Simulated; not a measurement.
**Li2TaNbO4 (built on the sites of a database entry of LiNbO2): relaxing the cell for a phonon run**

Task: relax Li2TaNbO4 (built on the sites of a database entry of LiNbO2) tightly.

Calculated with an electronic-structure code; DFT LDA, scalar-relativistic, plane waves, PAW.

The structure was built from a prototype and need not be the compound's stable phase.

## 1. The structure

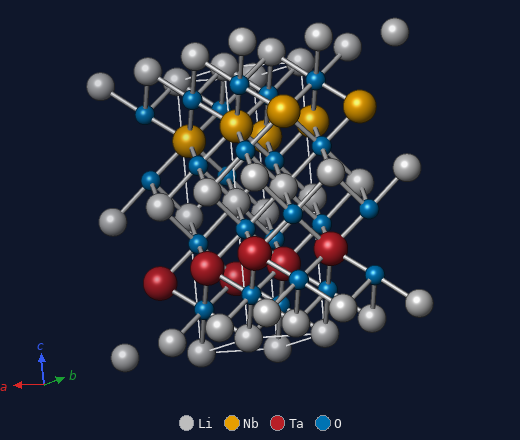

The cell as given, from a free direction (lithium light grey, niobium orange, tantalum red, oxygen blue). 2×3×1 cells are drawn. Bonds to atoms that aren't drawn are left out. Some periodic images of atoms are drawn too.

Structure file:

```cif
data_structure
_symmetry_space_group_name_H-M 'P-6m2'
_symmetry_Int_Tables_number 187
_cell_length_a 2.9483
_cell_length_b 2.9483
_cell_length_c 10.5566
_cell_angle_alpha 90.000
_cell_angle_beta 90.000
_cell_angle_gamma 120.000
_cell_volume 79.47
loop_
_atom_site_label
_atom_site_type_symbol
_atom_site_symmetry_multiplicity
_atom_site_Wyckoff_symbol
_atom_site_fract_x
_atom_site_fract_y
_atom_site_fract_z
_atom_site_occupancy
Li1 Li 2 g 0.00000 0.00000 0.75000 1
Nb1 Nb 1 d 0.33333 0.66667 0.50000 1
Ta1 Ta 1 e 0.66667 0.33333 0.00000 1
O1 O 2 h 0.33333 0.66667 0.87850 1
O2 O 2 i 0.66667 0.33333 0.37850 1
```

## 2. Probe on a coarse mesh

First a cheap look: the gap decides the mesh and the occupations, the pressure tells how far the cell has to move.

input.yaml

```yaml
crystal:
  lattice:
    - [2.94825, 0.0, 0.0]
    - [-1.47413, 2.55326, 0.0]
    - [0.0, 0.0, 10.55659]
  atoms:
    - { symbol: Li, position: [0.0, 0.0, 0.0] }
    - { symbol: Li, position: [0.0, 0.0, 0.5] }
    - { symbol: Nb, position: [0.3333333333, 0.6666666667, 0.75] }
    - { symbol: Ta, position: [0.6666666667, 0.3333333333, 0.25] }
    - { symbol: O, position: [0.3333333333, 0.6666666667, 0.1285] }
    - { symbol: O, position: [0.6666666667, 0.3333333333, 0.6285] }
    - { symbol: O, position: [0.3333333333, 0.6666666667, 0.3715] }
    - { symbol: O, position: [0.6666666667, 0.3333333333, 0.8715] }
kpoints:
  mp_grid: { grid: [9, 9, 2] }
hamiltonian:
  xc: lda
scf:
  occupations: { method: gaussian, width: 0.1 }
output:
  forces: true
  stress: true
  eigenvalues: true
```

Started as:

```bash
$ dft run input.yaml --threads 8 --pin off --max-ram 14336MiB --backend cpu --events-out ev --progress --plain --runs-dir out
```

Numbers of over 12 decimals in the logs are rounded to 6 here.

Log:

```text
Engine: dft, aarch64-unknown-linux-gnu
Pseudopotentials: kind: paw
Pseudopotential: Li, paw, valence charge 3, recommended cutoff 420 eV (normal), Li.paw
Pseudopotential: Nb, paw, valence charge 13, recommended cutoff 420 eV (normal), Nb.paw
Pseudopotential: Ta, paw, valence charge 13, recommended cutoff 420 eV (normal), Ta.paw
[...]
k-point 0: bands = [... 24 lower, 8.3022, 9.1020, 12.8010, 13.3708, 14.7065, 14.7065, 14.8046, 15.3127, ... 3 higher]
  k-point 1: bands = [... 24 lower, 8.3868, 8.4134, 12.9643, 13.3055, 14.7089, 14.7089, 14.7885, 15.3101, ... 3 higher]
  k-point 2: bands = [... 24 lower, 8.4720, 9.1786, 12.5773, 12.9423, 14.8123, 14.8144, 15.4188, 15.4539, ... 3 higher]
  k-point 23: bands = [... 24 lower, 8.0910, 8.1183, 12.2209, 12.6074, 14.6604, 15.3485, 16.8118, 16.9485, ... 3 higher]
[key lines of the parts left out:]
SCF converged after 8 iterations
Free energy (F): -16759.467387 eV
Fermi energy:    14.008202 eV
P = ⅓ Tr σ = -11.6902 GPa (-116.902 kbar)
```

Run time: 1.4 s. Hardware: 8 threads of Arm Neoverse V2, shared host; peak memory 0.42 GiB; 6.4 s of CPU time.

A gap read on the k-mesh alone can miss the band edges.

This step gave:

```yaml
pressure: -11.69 GPa
gap_on_the_k_mesh: 1.283 eV
volume_per_atom: 9.933 Å³
direct_gap_on_mesh: 1.336 eV
```

The coarse mesh shows a gap of 1.28 eV and a pressure of -11.7 GPa.

## 3. Coarse relaxation

The start is far from rest, so a relaxation with loose tolerances brings it close first.

input.yaml: that of step 2 with these lines changed.

```diff
@@ -24 +24,6 @@
   eigenvalues: true
+relax:
+  adjacent_minimum: "off"
+  f_tol: 0.05
+  max_steps: 80
+  cell: { stress_tol: 0.5 }
```

Log:

```text
[...]
Crystal: 8 atoms, lattice volume = 79.466 Å³
Basis set: ecut = 420 eV, 1535 PW (Γ)
Bands: 36, of which v1, the nominal top of the filled ones, is band 28 counted from 1 (27 counted from 0)
Symmetry: 12 space group operations
[...]
k-points: 24 of 162 (time reversal used)
[...]
atoms:
    - { symbol: Li, position: [0, 0, -0.000448668] }
    - { symbol: Li, position: [0, 0, 0.500449] }
    - { symbol: Nb, position: [0.333333, 0.666667, 0.75] }
    - { symbol: Ta, position: [0.666667, 0.333333, 0.25] }
    - { symbol: O, position: [0.333333, 0.666667, 0.121560] }
    - { symbol: O, position: [0.666667, 0.333333, 0.622380] }
    - { symbol: O, position: [0.333333, 0.666667, 0.378440] }
    - { symbol: O, position: [0.666667, 0.333333, 0.877620] }
[key lines of the parts left out:]
SCF converged after 7 iterations
Free energy (F): -16759.780990 eV
Fermi energy:    15.114930 eV
P = ⅓ Tr σ = -0.0626 GPa (-0.626 kbar)
```

It took 7.7 s on 8 threads; peak memory 0.47 GiB.

Step by step:

```csv
step,energy less that of the first step (eV),largest force component (eV/Å),pressure (GPa),volume (Å³)
1,0.0000,0.4785,-11.69,79.47
2,-0.0988,0.1209,3.31,73.47
3,-0.3195,0.1009,-1.54,74.20
4,-0.3343,0.0520,-0.30,73.38
5,-0.3363,0.0105,0.07,73.13
6*,-0.3133,0.0109,-0.47,73.13
7,-0.3148,0.0059,-0.05,72.92
8*,-0.3136,0.0060,-0.06,72.92
```

Relaxation steps marked * repeat the geometry before them on a plane-wave basis chosen anew for their cell, so energy and pressure can jump there.

The run keeps the 12 symmetry operations that it works with, so distortions that break them were not tested.

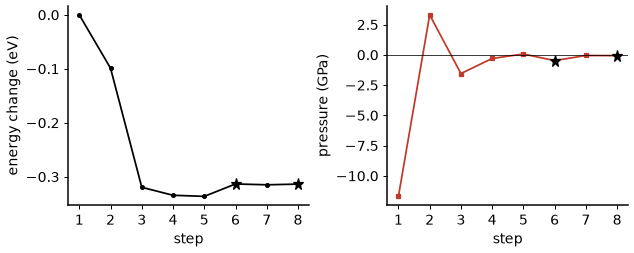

Energy and pressure along the relaxation. Stars mark steps on a basis chosen anew.

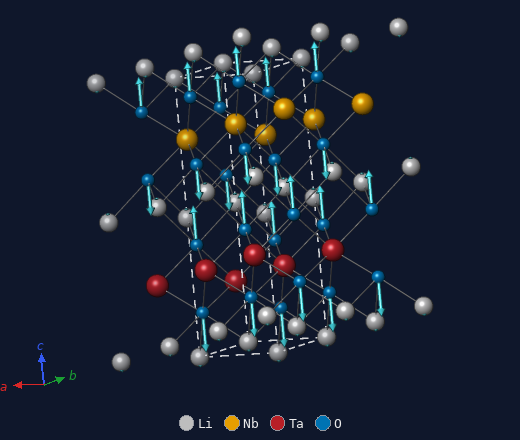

Displacements in the relaxation, exaggerated, measured against the changing cell; the longest in the cell stands for 0.07 Å. Bonds to atoms that aren't drawn are left out. 2×3×1 cells are drawn. Some periodic images of atoms are drawn too.

```csv
"conventional cell, symmetrised",before,after,change
a (Å),2.948,2.866,-2.8 %
b (Å),2.948,2.866,-2.8 %
c (Å),10.557,10.249,-2.9 %
volume (Å³/atom),9.93,9.11,-8.2 %
```

The atoms that moved most (Å, as changes of fractional coordinates times the final cell):

```csv
atom,dx,dy,dz,length
O5,0.000,0.000,-0.071,0.071
O7,0.000,0.000,0.071,0.071
O6,0.000,0.000,-0.063,0.063
O8,0.000,0.000,0.063,0.063
```

Numbers from this step:

| Property | Result |
| --- | --- |
| pressure | -0.06261 GPa |
| gap on the k-mesh | 1.551 eV |
| volume per atom | 9.115 Å³ |
| direct gap on mesh | 1.551 eV |

In this step the volume went from 9.93 to 9.11 Å³/atom.

## 4. Relaxation

Harmonic phonons are second derivatives at a point where the forces vanish, and they are wanted at zero stress, so atoms and cell are relaxed first.

input.yaml

```yaml
crystal:
  lattice:
    - [2.8661995432, 2.8064e-06, 0.0]
    - [-1.433102202, 2.4822002135, 0.0]
    - [0.0, 0.0, 10.2494788536]
  atoms:
    - { symbol: Li, position: [0.0, 0.0, -0.0004486682] }
    - { symbol: Li, position: [0.0, 0.0, 0.5004486682] }
    - { symbol: Nb, position: [0.3333333333, 0.6666666667, 0.75] }
    - { symbol: Ta, position: [0.6666666667, 0.3333333333, 0.25] }
    - { symbol: O, position: [0.3333333333, 0.6666666667, 0.12156022] }
    - { symbol: O, position: [0.6666666667, 0.3333333333, 0.6223801952] }
    - { symbol: O, position: [0.3333333333, 0.6666666667, 0.37843978] }
    - { symbol: O, position: [0.6666666667, 0.3333333333, 0.8776198048] }
kpoints:
  mp_grid: { grid: [9, 9, 4] }
hamiltonian:
  xc: lda
scf:
  occupations: { method: gaussian, width: 0.02 }
output:
  forces: true
  stress: true
  eigenvalues: true
relax:
  adjacent_minimum: "off"
  f_tol: 0.005
  max_steps: 80
  cell: { stress_tol: 0.05 }
```

Log:

```text
[...]
Crystal: 8 atoms, lattice volume = 72.920 Å³
Basis set: ecut = 420 eV, 1439 PW (Γ)
Bands: 36, of which v1, the nominal top of the filled ones, is band 28 counted from 1 (27 counted from 0)
[... 1 set-up line as in the run before ...]
[...]
k-points: 36 of 324 (time reversal used)
[...]
SCF iter   1: F=—  HF=-16759.879376 eV  |F-HF|=—  |Δ(HF+E_count)|=         —  Δρ=2.39e-2  dr2=3.76e-1  ethr=1.77e-3  ⟨swp⟩=6.2  Hψ=5836  notcnv=0  defer=1
[...]
SCF iter   8: F=-16759.781101 eV  HF=-16759.781101 eV  |F-HF|=6.77e-10  |Δ(HF+E_count)|=   6.00e-8  Δρ=2.32e-6  dr2=3.44e-9  ethr=1.79e-10  ⟨swp⟩=9.3  Hψ=4943  notcnv=0
SCF 1 converged in 8 iterations: F = -16759.781101 eV  dr2 = 3.44e-9
[...]
relax step   1: F+E_penalty+E_count = -16759.78110099 eV  Δ(F+E_penalty+E_count) = +0.000e0 eV  max|allowed force component| = 5.857e-3 eV/Å  Δτ_max = 0.0000 Å  P = -0.063 GPa  Ω = 72.920 Å³  (8 SCF iters, dr2 threshold 1.00e-7 eV, accepted)
Crystal: 8 atoms, lattice volume = 72.907 Å³
[...]
SCF iter   6: F=-16759.781177 eV  HF=-16759.781177 eV  |F-HF|=1.46e-11  |Δ(HF+E_count)|=  2.91e-11  Δρ=1.11e-7  dr2=1.18e-11  ethr=1.00e-12  ⟨swp⟩=1.8  Hψ=2860  notcnv=0
SCF 2 converged in 6 iterations: F = -16759.781177 eV  dr2 = 1.18e-11
[...]
relax step   2: F+E_penalty+E_count = -16759.78117670 eV  Δ(F+E_penalty+E_count) = -7.571e-5 eV  max|allowed force component| = 1.622e-3 eV/Å  Δτ_max = 0.0001 Å  P = -0.011 GPa  Ω = 72.907 Å³  energy of the carried Pulay correction = +7.143e-5 eV  (6 SCF iters, dr2 threshold 2.64e-8 eV, accepted)
[...]
SCF iter   7: F=-16759.781074 eV  HF=-16759.781074 eV  |F-HF|=7.28e-12  |Δ(HF+E_count)|=  3.64e-12  Δρ=1.16e-9  dr2=1.36e-15  ethr=1.00e-12  ⟨swp⟩=1.1  Hψ=2739  notcnv=0
SCF 3 converged in 7 iterations: F = -16759.781074 eV  dr2 = 1.36e-15
relax step   3: F+E_penalty+E_count = -16759.78107393 eV  Δ(F+E_penalty+E_count) = +1.028e-4 eV  max|allowed force component| = 1.642e-3 eV/Å  Δτ_max = 0.0000 Å  P = -0.013 GPa  Ω = 72.907 Å³  stress off target by 4.67e-2 GPa  SCF on the basis re-selected at this cell (its energy is not comparable with the rows above)  (7 SCF iters)
[...]
SCF converged after 7 iterations
Free energy (F): -16759.781074 eV
[...]
Internal energy: -16759.781074 eV  (E = F + TS)
E sigma→0 (E₀):  -16759.781074 eV
Fermi energy:    15.124163 eV
[...]
--- Forces (eV/Å), atoms counted from 1 ---
  atom   1  Li     0.00000000    -0.00000000    -0.00011925
  atom   2  Li     0.00000000    -0.00000000     0.00011925
  atom   3  Nb    -0.00000000     0.00000000    -0.00000000
  atom   4  Ta     0.00000000     0.00000000     0.00000000
  atom   5  O      0.00000000    -0.00000000    -0.00164230
  atom   6  O     -0.00000000     0.00000000    -0.00158485
  atom   7  O      0.00000000    -0.00000000     0.00164230
  atom   8  O     -0.00000000     0.00000000     0.00158485
  max |Σ_I F_I| component: 1.48e-16 eV/Å
--- Stress (GPa, compression-positive) ---
       -0.042614       0.000000      -0.000000
        0.000000      -0.042614       0.000000
       -0.000000       0.000000       0.046739
  P = ⅓ Tr σ = -0.0128 GPa (-0.128 kbar)
--- Band table (eV; the first three rows and the last of 36) ---
  k-point 0: bands = [... 24 lower, 9.6756, 10.3925, 13.7810, 14.3490, 15.8995, 15.8995, 16.4441, 16.4441, ... 4 higher]
  k-point 1: bands = [... 24 lower, 9.6640, 10.1518, 13.8756, 14.3109, 15.9020, 15.9020, 16.4415, 16.4415, ... 4 higher]
  k-point 2: bands = [... 24 lower, 9.6470, 9.6470, 13.9908, 14.2487, 15.9047, 15.9047, 16.4390, 16.4390, ... 4 higher]
  k-point 35: bands = [... 24 lower, 9.1433, 9.1997, 13.5463, 13.9184, 16.3938, 17.1618, 18.3424, 18.5299, ... 4 higher]
--- Relaxed structure (2 steps of the walk, 2 accepted, 1 SCFs on fresh bases) ---
[...]
cell:  # Å, volume = 72.9070 Å³
    - [2.866290, 2.806480890760959e-6, 0]
    - [-1.433148, 2.482279, 0]
    - [0, 0, 10.247034]
  atoms:
    - { symbol: Li, position: [0, 0, -0.000448507] }
    - { symbol: Li, position: [0, 0, 0.500449] }
    - { symbol: Nb, position: [0.333333, 0.666667, 0.75] }
    - { symbol: Ta, position: [0.666667, 0.333333, 0.25] }
    - { symbol: O, position: [0.333333, 0.666667, 0.121571] }
    - { symbol: O, position: [0.666667, 0.333333, 0.622388] }
    - { symbol: O, position: [0.333333, 0.666667, 0.378429] }
    - { symbol: O, position: [0.666667, 0.333333, 0.877612] }
```

Wall time 4.5 s (8 threads); peak memory 0.49 GiB; 28 s of CPU time.

Little changed from the start: no atom moved by 0.005 Å and no cell edge by 0.1 %.

Numbers from this step:

- pressure: -0.01283 GPa
- gap on the k-mesh: 1.550 eV
- volume per atom: 9.113 Å³
- direct gap on mesh: 1.550 eV

In this step the volume went from 9.11 to 9.11 Å³/atom.

## 5. Relaxing to small forces for the phonons

Phonons need a cell at rest on their own settings, so the relaxation is repeated with tight tolerances on forces and stress, using the mesh and the filling of the phonon run that follows.

input.yaml

```yaml
crystal:
  lattice:
    - [2.8662902321, 2.8065e-06, 0.0]
    - [-1.4331475466, 2.4822787524, 0.0]
    - [0.0, 0.0, 10.2470336928]
  atoms:
    - { symbol: Li, position: [0.0, 0.0, -0.0004485073] }
    - { symbol: Li, position: [0.0, 0.0, 0.5004485073] }
    - { symbol: Nb, position: [0.3333333333, 0.6666666667, 0.75] }
    - { symbol: Ta, position: [0.6666666667, 0.3333333333, 0.25] }
    - { symbol: O, position: [0.3333333333, 0.6666666667, 0.1215710655] }
    - { symbol: O, position: [0.6666666667, 0.3333333333, 0.6223878572] }
    - { symbol: O, position: [0.3333333333, 0.6666666667, 0.3784289345] }
    - { symbol: O, position: [0.6666666667, 0.3333333333, 0.8776121428] }
kpoints:
  mp_grid: { grid: [9, 9, 4] }
hamiltonian:
  xc: lda
scf:
  occupations: { method: fixed }
output:
  forces: true
  stress: true
  eigenvalues: true
relax:
  adjacent_minimum: "off"
  f_tol: 0.001
  max_steps: 60
  cell: { stress_tol: 0.01 }
```

Log:

```text
[...]
Crystal: 8 atoms, lattice volume = 72.907 Å³
Basis set: ecut = 420 eV, 1439 PW (Γ)
Bands: 36, of which v1, the nominal top of the filled ones, is band 28 counted from 1 (27 counted from 0)
[... 1 set-up line as in the run before ...]
[...]
k-points: 36 of 324 (time reversal used)
[...]
- [0, 0, 10.248295]
  atoms:
    - { symbol: Li, position: [0, 0, -0.000450435] }
    - { symbol: Li, position: [0, 0, 0.500450] }
    - { symbol: Nb, position: [0.333333, 0.666667, 0.750000] }
    - { symbol: Ta, position: [0.666667, 0.333333, 0.250000] }
    - { symbol: O, position: [0.333333, 0.666667, 0.121567] }
    - { symbol: O, position: [0.666667, 0.333333, 0.622385] }
    - { symbol: O, position: [0.333333, 0.666667, 0.378433] }
    - { symbol: O, position: [0.666667, 0.333333, 0.877615] }
[key lines of the parts left out:]
SCF converged after 5 iterations
Free energy (F): -16759.781141 eV
Fermi energy:    14.348014 eV
P = ⅓ Tr σ = 0.0025 GPa (0.025 kbar)
```

Wall time 7.3 s (8 threads); peak memory 0.48 GiB; 51 s of CPU time.

Little changed from the start: no atom moved by 0.005 Å and no cell edge by 0.1 %.

Numbers from this step:

```
pressure           : 0.002473 GPa
gap on the k-mesh  : 1.551 eV
direct gap on mesh : 1.551 eV
```

The largest force component left is 0.45 meV/Å and the pressure is 0.002 GPa, within the tolerances set. The cell now holds 9.11 Å³/atom.

## 6. Summary of results

| Property | Result |
| --- | --- |
| space group after relaxation (within 0.01 Å) | P-6m2 |
| lattice constant a | 2.866 Å |
| lattice constant b | 2.866 Å |
| lattice constant c | 10.248 Å |
| volume per atom | 9.11 Å³ |
| gap on the k-mesh | 1.55 eV |

In words: The largest force component left is 0.45 meV/Å and the pressure is 0.002 GPa, within the tolerances set. The cell now holds 9.11 Å³/atom. The relaxation keeps the symmetry of its start, so it says nothing on stability against lower symmetry. Spin-orbit coupling is left out, which can matter for the heavy elements here. The starting cell was built on a prototype and not taken from a measurement, so the phase need not exist.

[Logs are printed without paths, hosts, clocks, repeated set-up lines and the standing remarks that a program may print on its own settings, such as how far it seeks lower states.]

[Hosts, paths, dates, database ids (printed as entryN), source tags and the programs' standing remarks are cut or masked in the printed files.]
